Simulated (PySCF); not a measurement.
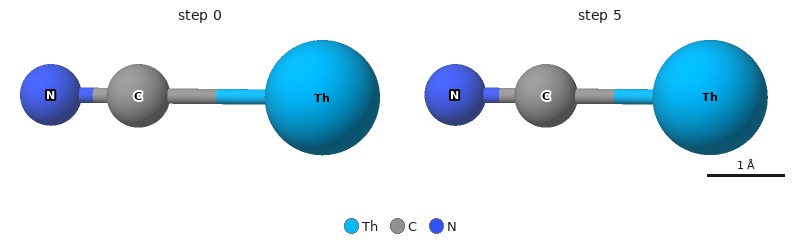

The structure of ThCN (charge +3) before (left) and after (right) a relaxation, at one scale.

Style: ball-and-stick. Shown at a tilt.

These are results of PySCF, RKS PBE, Th Stuttgart RSC 1997 with ECP60, C def2-SVP, N def2-SVP; non-relativistic Hamiltonian with scalar-relativistic core potentials; density fitting, not measurements.

Input
```
mol = gto.M(atom='''
Th     0.00000     0.00000    -0.31106
C      0.00000     0.00000     2.14564
N      0.00000     0.00000     3.31564''',
    basis={'Th': 'Stuttgart RSC 1997', 'C': 'def2-SVP', 'N': 'def2-SVP'},
    ecp={'Th': 'Stuttgart RSC 1997'},
    charge=3, spin=0)
mf = dft.RKS(mol, xc='PBE')
mf.grids.atom_grid = (50, 194)  # f atoms: at least (60, 302), unpruned
mf = mf.density_fit()  # Th AutoAux, C def2-universal-JKFIT, N def2-universal-JKFIT
mf.conv_tol = 1e-08; mf.max_cycle = 55
mf.kernel(dm0)
# quasi-Newton relaxation in Cartesian coordinates to a largest gradient under 0.00045 Eh/bohr, steps kept in the point group
```

Launched with:
```bash
OMP_NUM_THREADS=2 python run.py
```

Describe what moved and what it gained.

Answer. The atom that moves furthest after the best rigid fit is Th1 (0.16 Å). By element the largest moves are Th 0.16 Å, C 0.10 Å, N 0.06 Å. Among the contacts that change: Th1–C2 2.457 → 2.190 Å, C2–N3 1.170 → 1.213 Å. Over 5 geometry steps the energy falls by 51.5 kJ/mol. The largest force component goes from 6.6 to 0.00065 eV/Å. The run took 32 s on 2 threads of Arm Neoverse V1, with other jobs on the host, peak memory 0.59 GiB.
